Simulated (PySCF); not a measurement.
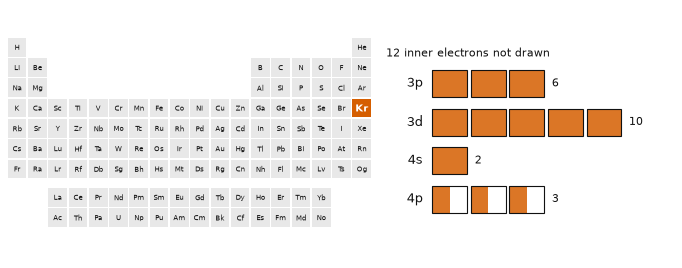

**Figure 1.** Left, the place of krypton in the periodic table; right, the outer shells of the nominal configuration: a box for each of the 2l + 1 orbitals, shaded by the share of the shell that is filled, with the electron count at the right.

# Run report: Kr³⁺, atomic calculation

- system: Kr³⁺, configuration 1s2 2s2 2p6 3s2 3p6 3d10 4s2 4p3, multiplicity 4.
- method: unrestricted B3LYP, 6-31G*, non-relativistic, point nucleus (PySCF)

**Key numbers**

- outcome: converged
- total energy: −2750.7284 hartree
- kinetic energy: 2746.8532 hartree
- ⟨S²⟩: 3.750
- SCF iterations: 7
- hardware: 1 thread of Arm Neoverse N1, 40 GiB of memory available, shared host
- wall time: 0.74 s

**Remarks**

Limits: level shift left on, which raises the virtual orbital energies.

**Input**
```python
from pyscf import gto, scf, dft, mp, cc
import basis_set_exchange as bse
mol = gto.M(atom="Kr 0 0 0", charge=3, spin=3, symmetry="D2h",
            basis=gto.basis.parse(bse.get_basis("6-31G*", elements=["Kr"], fmt="nwchem", header=False)))
mf = dft.UKS(mol, xc="B3LYP")
mf.irrep_nelec = {'Ag': (6, 6), 'B1g': (1, 1), 'B2g': (1, 1), 'B3g': (1, 1), 'B1u': (3, 2), 'B2u': (3, 2), 'B3u': (3, 2)}
mf.kernel()
```

The script is an equivalent of what the driver set up; the driver computed the properties (radii, ⟨L²⟩, response) afterwards. It also set what the script leaves out: max_cycle = 50, level_shift = 0.1, guess = minao. It held the occupations shell by shell, which the script's counts by irreducible representation don't always enforce.

Launched within a batch (the task file carries these settings):
```bash
OMP_NUM_THREADS=1 python <driver script> TASK.json OUT
```

**Log (extracts)**
```
damping factor = 0
level_shift factor = 0.1
DIIS = <class 'pyscf.scf.diis.CDIIS'>
diis_start_cycle = 1
diis_space = 10
diis_damp = 0
SCF conv_tol = 1e-09
SCF conv_tol_grad = None
number electrons alpha = 18  beta = 15
irrep_nelec {'Ag': (6, 6), 'B1g': (1, 1), 'B2g': (1, 1), 'B3g': (1, 1), 'B1u': (3, 2), 'B2u': (3, 2), 'B3u': (3, 2)}
XC functionals = B3LYP
    P. J. Stephens, F. J. Devlin, C. F. Chabalowski, and M. J. Frisch.,  J. Phys. Chem. 98, 11623 (1994)
alpha HOMO (B1u) = -0.361284146954575  LUMO (Ag) = 0.365665808261985

WARN: HOMO -0.361284146954575 >= LUMO -0.361284146954588

cycle= 1 E= -2750.48118634588  delta_E= 1.73  |g|= 0.685  |ddm|= 1.69
alpha HOMO (B2u) = -1.83002730319602  LUMO (Ag) = -0.733733010760638
  HOMO = -1.8300273032  LUMO = -1.54836157408  gap/eV = 7.66451
cycle= 2 E= -2750.71666948778  delta_E= -0.235  |g|= 0.343  |ddm|= 1.39
alpha HOMO (B1u) = -1.73128954159192  LUMO (B2g) = -0.631567017631443
  HOMO = -1.73128954159  LUMO = -1.42719447954  gap/eV = 8.27485
cycle= 3 E= -2750.72816748941  delta_E= -0.0115  |g|= 0.0409  |ddm|= 0.0848
alpha HOMO (B3u) = -1.69919380727055  LUMO (Ag) = -0.602240382010447
  HOMO = -1.69919380727  LUMO = -1.38883378253  gap/eV = 8.44533
cycle= 4 E= -2750.7283925117  delta_E= -0.000225  |g|= 0.00224  |ddm|= 0.0332
alpha HOMO (B1u) = -1.69866122565098  LUMO (Ag) = -0.601822053400819
  HOMO = -1.69866122565  LUMO = -1.38786123564  gap/eV = 8.45730
cycle= 5 E= -2750.72839386713  delta_E= -1.36e-06  |g|= 0.000124  |ddm|= 0.00369
alpha HOMO (B3u) = -1.6986845301679  LUMO (Ag) = -0.601838469254259
  HOMO = -1.69868453017  LUMO = -1.38787390394  gap/eV = 8.45759
cycle= 6 E= -2750.72839387551  delta_E= -8.38e-09  |g|= 7.1e-06  |ddm|= 0.00033
alpha HOMO (B1u) = -1.69868450976608  LUMO (Ag) = -0.601838608650035
  HOMO = -1.69868450977  LUMO = -1.38787390184  gap/eV = 8.45759
cycle= 7 E= -2750.72839387555  delta_E= -3.59e-11  |g|= 5.7e-07  |ddm|= 2.21e-05
converged SCF energy = -2750.72839387555  <S^2> = 3.7501885  2S+1 = 4.0000943
```

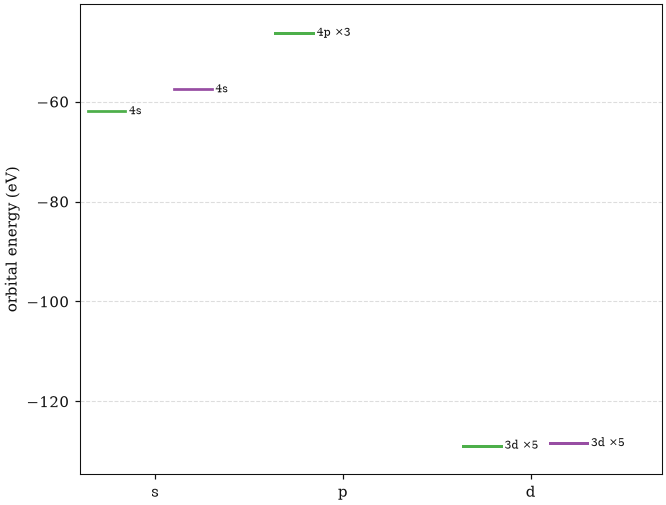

**Figure 2.** Orbital energies of the mean field, from the top down to −128.9 eV, by angular momentum, α spin at the left of each column and β at the right; ×n counts the orbitals under one label. The highest filled orbital is 4p α at −46.2 eV, the lowest empty one p β at −37.8 eV.
